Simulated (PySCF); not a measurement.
# Geometry relaxation of C$_{3}$F$_{6}$ (charge +1)

C$_{3}$F$_{6}$, charge +1, multiplicity 2, SMILES F[C](F)C(=[F+])C(F)(F)F, computed with PBE0-D3(BJ)/def2-SVP geometry optimisation, gas phase (PySCF 2.14.0).

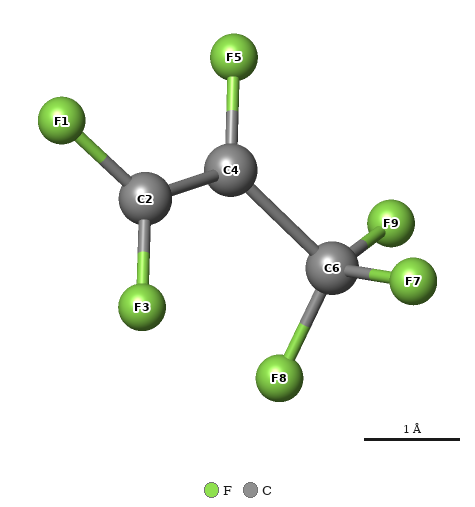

*The starting structure (ball-and-stick view, seen at a tilt; atoms are numbered from 1 in the order of the input).*

Bond lengths as drawn: C–C 1.41 to 1.57 Å and C–F 1.27 to 1.34 Å.

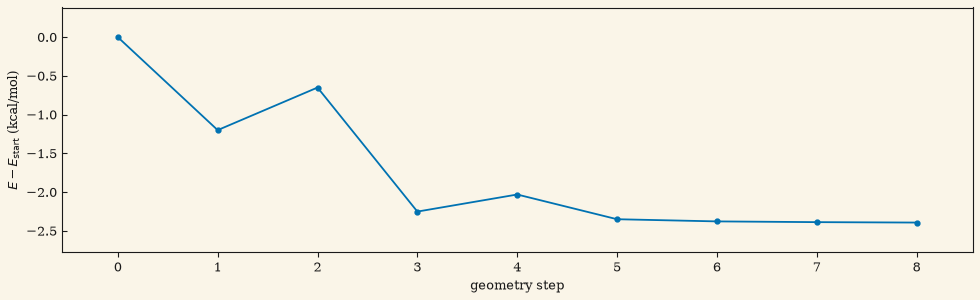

*Progress of the relaxation, step by step (steps are counted from 0).*

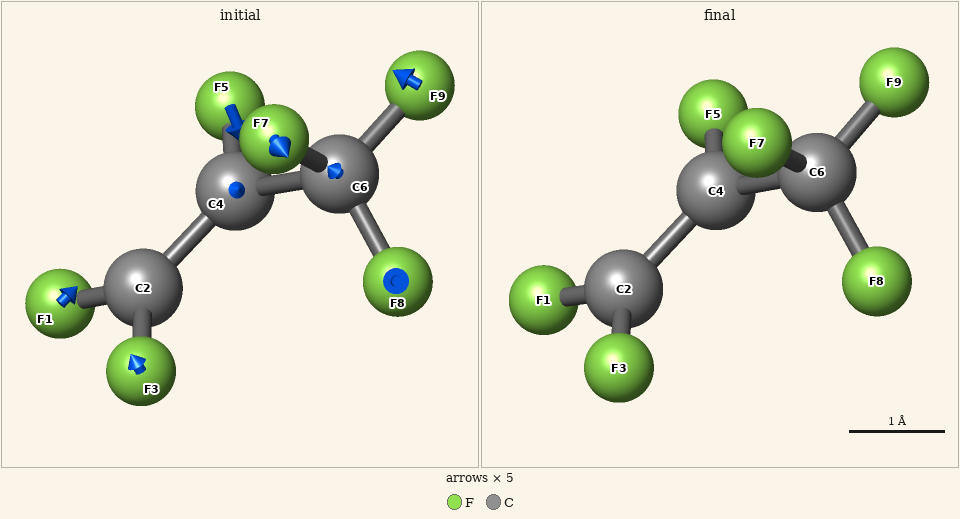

*Before (left) and after (right) the relaxation, at one scale (ball-and-stick view, seen at a tilt). The blue arrows give the displacements, magnified 5 times.*

The energy falls by 2.39 kcal/mol in 8 geometry steps. Largest force component: 1.8 eV/Å at the start, 0.018 eV/Å at the end. The largest move after the best rigid fit is that of F5, 0.095 Å. By element the largest moves are F 0.095 Å, C 0.037 Å. Distances before and after: C4–C6 1.574 → 1.546 Å, C6–F7 1.337 → 1.316 Å, C2–F3 1.273 → 1.253 Å, C4–F5 1.285 → 1.266 Å. Among the angles that change: C4–C6–F8 110.9° → 107.5°, C4–C6–F7 104.4° → 107.7°, F1–C2–F3 114.9° → 117.7°. (Atoms are counted from 1 in the order of the input.)

The input that produced these results follows, with the program's output.

The input
```
{"job": {"xc": "PBE0", "basis": "def2-SVP", "d3": "d3bj", "grid": 1, "kind": "geom"}, "charge": 1, "multiplicity": 2}
F      0.138584     2.422710    -0.934322
C     -0.288785     1.345867    -0.407053
F     -1.521809     1.357085    -0.091835
C      0.517061     0.199390    -0.252256
F      1.769553     0.257704    -0.531759
C     -0.024856    -1.139824     0.373078
F     -0.261689    -0.836852     1.653605
F     -1.147289    -1.504117    -0.199818
F      0.872654    -2.079206     0.290782
```

The first line tells a small driver script what to run in PySCF; the rest is the geometry in Å.

Launch command:
```bash
OMP_NUM_THREADS=1 python <driver script> task.json out
```

Log
```
step   0  E = -711.72419662  max force = 0.034139
step   1  E = -711.72610836  max force = 0.017533
step   2  E = -711.72523272  max force = 0.015023
step   3  E = -711.72778393  max force = 0.005797
step   4  E = -711.72743255  max force = 0.007277
step   5  E = -711.72794095  max force = 0.002459
step   6  E = -711.72798564  max force = 0.000906
step   7  E = -711.72800094  max force = 0.000498
step   8  E = -711.72800952  max force = 0.000357
optimisation converged
```

Trajectory as extended XYZ (Å, eV, eV/Å), 9 frames, from step=0 to step=8
```
9
Properties=species:S:1:pos:R:3:forces:R:3 step=0 energy=-19367.00185
F     0.1386    2.4227   -0.9343   -0.0729  -1.0678   0.5664
C    -0.2888    1.3459   -0.4071   -1.0910   1.7555  -0.6789
F    -1.5218    1.3571   -0.0918    1.1822  -0.3274  -0.1152
C     0.5171    0.1994   -0.2523    0.9869  -1.3206   0.2402
F     1.7695    0.2577   -0.5318   -1.1849   0.2175   0.0888
C    -0.0249   -1.1398    0.3731   -0.1395   0.1069   0.8145
F    -0.2617   -0.8368    1.6536    0.1235  -0.0444  -0.5387
F    -1.1473   -1.5041   -0.1998    0.2057   0.2809  -0.1814
F     0.8727   -2.0792    0.2908   -0.0099   0.3994  -0.1957
9
Properties=species:S:1:pos:R:3:forces:R:3 step=1 energy=-19367.05388
F     0.3527    2.3356   -0.9513   -0.2498   0.2999  -0.0938
C    -0.2509    1.3802   -0.4154    0.7142  -0.8414   0.2157
F    -1.4303    1.5418   -0.0545   -0.4099   0.0967   0.0405
C     0.4724    0.1528   -0.2078   -0.3054   0.9016   0.0354
F     1.6683    0.2055   -0.6192    0.2626  -0.3644   0.0065
C    -0.0728   -1.1432    0.4337   -0.0394  -0.0660  -0.7750
F    -0.3249   -0.9614    1.6977   -0.0160   0.1368   0.2589
F    -1.1865   -1.4174   -0.2293    0.0333  -0.0386   0.1946
F     0.8238   -2.0702    0.2464    0.0104  -0.1245   0.1172
9
Properties=species:S:1:pos:R:3:forces:R:3 step=2 energy=-19367.03005
F     0.2069    2.3855   -0.9325    0.4892   0.0115  -0.1020
C    -0.2526    1.3543   -0.3895    0.4617   0.5247  -0.5031
F    -1.4486    1.4474   -0.0400   -0.1543  -0.5963   0.3450
C     0.5350    0.1726   -0.2273   -0.2109  -0.6679   0.3467
F     1.7444    0.0983   -0.6050   -0.3755   0.7725  -0.1281
C    -0.0539   -1.1091    0.4049   -0.1796  -0.1856  -0.3073
F    -0.2976   -0.8858    1.6689   -0.0270   0.1172   0.3501
F    -1.1855   -1.3591   -0.2333    0.0977  -0.0675   0.0205
F     0.8035   -2.0804    0.2540   -0.1013   0.0913  -0.0217
9
Properties=species:S:1:pos:R:3:forces:R:3 step=3 energy=-19367.09947
F     0.2560    2.3747   -0.9359   -0.2039  -0.0537   0.1044
C    -0.2510    1.3610   -0.3978    0.2599  -0.0023  -0.1249
F    -1.4445    1.4155   -0.0237    0.0251   0.1435  -0.0189
C     0.5133    0.1738   -0.2272    0.0661  -0.2981   0.0546
F     1.7164    0.1770   -0.6262   -0.1399   0.1328  -0.0003
C    -0.0587   -1.1188    0.4044   -0.1276  -0.1695  -0.1689
F    -0.2977   -0.8876    1.6721    0.0017   0.1004   0.1800
F    -1.1904   -1.3904   -0.2228    0.1605   0.0229   0.0188
F     0.8081   -2.0814    0.2573   -0.0419   0.1239  -0.0449
9
Properties=species:S:1:pos:R:3:forces:R:3 step=4 energy=-19367.08991
F     0.2569    2.3755   -0.9342    0.2580  -0.1493  -0.0691
C    -0.2442    1.3574   -0.4041   -0.3516   0.3027   0.1127
F    -1.4308    1.4702   -0.0220   -0.1726  -0.2356   0.1034
C     0.4963    0.1556   -0.2269    0.0107   0.3742  -0.1312
F     1.6909    0.2081   -0.6410    0.2295  -0.2961   0.0044
C    -0.0604   -1.1379    0.4102   -0.0369  -0.0105  -0.1434
F    -0.2987   -0.8959    1.6797   -0.0082  -0.0146  -0.0272
F    -1.1822   -1.4276   -0.2216    0.0704   0.0309   0.1010
F     0.8239   -2.0815    0.2601    0.0006  -0.0017   0.0495
9
Properties=species:S:1:pos:R:3:forces:R:3 step=5 energy=-19367.10374
F     0.2544    2.3732   -0.9332    0.0240  -0.0426  -0.0213
C    -0.2499    1.3574   -0.4018   -0.0353   0.0819   0.0733
F    -1.4369    1.4427   -0.0111   -0.0270  -0.0526  -0.0034
C     0.5033    0.1620   -0.2316    0.0253   0.1009  -0.0412
F     1.7025    0.1880   -0.6382    0.0117  -0.0652  -0.0054
C    -0.0602   -1.1278    0.4062   -0.0129  -0.0019  -0.1265
F    -0.2992   -0.8823    1.6748   -0.0130  -0.0099   0.0111
F    -1.1822   -1.4135   -0.2251    0.0284   0.0030   0.0681
F     0.8198   -2.0760    0.2602   -0.0011  -0.0135   0.0452
9
Properties=species:S:1:pos:R:3:forces:R:3 step=6 energy=-19367.10496
F     0.2472    2.3744   -0.9362    0.0019  -0.0040   0.0242
C    -0.2494    1.3597   -0.3958   -0.0289   0.0061  -0.0403
F    -1.4395    1.4303   -0.0110    0.0132   0.0111   0.0181
C     0.5070    0.1656   -0.2346    0.0175  -0.0329   0.0011
F     1.7043    0.1839   -0.6464   -0.0084  -0.0076  -0.0048
C    -0.0577   -1.1246    0.4041   -0.0381  -0.0466  -0.0165
F    -0.2964   -0.8760    1.6727    0.0026   0.0374   0.0424
F    -1.1828   -1.4126   -0.2189    0.0332   0.0091  -0.0094
F     0.8191   -2.0769    0.2663    0.0070   0.0273  -0.0148
9
Properties=species:S:1:pos:R:3:forces:R:3 step=7 energy=-19367.10537
F     0.2472    2.3746   -0.9331   -0.0113   0.0100  -0.0030
C    -0.2507    1.3583   -0.3977    0.0189  -0.0089   0.0147
F    -1.4374    1.4303   -0.0024    0.0076   0.0115  -0.0086
C     0.5055    0.1634   -0.2401   -0.0006  -0.0256   0.0017
F     1.7019    0.1782   -0.6543   -0.0106   0.0112  -0.0147
C    -0.0581   -1.1239    0.4039   -0.0071  -0.0028  -0.0098
F    -0.2984   -0.8661    1.6713   -0.0047   0.0078   0.0136
F    -1.1805   -1.4174   -0.2198    0.0096  -0.0061   0.0021
F     0.8223   -2.0735    0.2723   -0.0019   0.0030   0.0040
9
Properties=species:S:1:pos:R:3:forces:R:3 step=8 energy=-19367.10561
F     0.2482    2.3739   -0.9345   -0.0047   0.0071  -0.0074
C    -0.2498    1.3582   -0.3981    0.0183  -0.0118   0.0184
F    -1.4342    1.4336    0.0032    0.0021   0.0039  -0.0090
C     0.5038    0.1608   -0.2449   -0.0060   0.0007   0.0020
F     1.6978    0.1731   -0.6658   -0.0058   0.0043  -0.0130
C    -0.0587   -1.1236    0.4055    0.0104   0.0145   0.0048
F    -0.3020   -0.8564    1.6712   -0.0064  -0.0053  -0.0120
F    -1.1783   -1.4246   -0.2186   -0.0080  -0.0061   0.0033
F     0.8248   -2.0711    0.2821    0.0000  -0.0073   0.0130
```

Summary

```csv
quantity,value
outcome,converged
total energy,−711.728010 hartree
⟨S²⟩,0.752
point group,C1
hardware,"1 CPU thread, shared host"
wall time,93 s
peak memory,0.53 GiB
```

Hardware: one thread of Arm Neoverse V1. The machine was shared with other jobs.
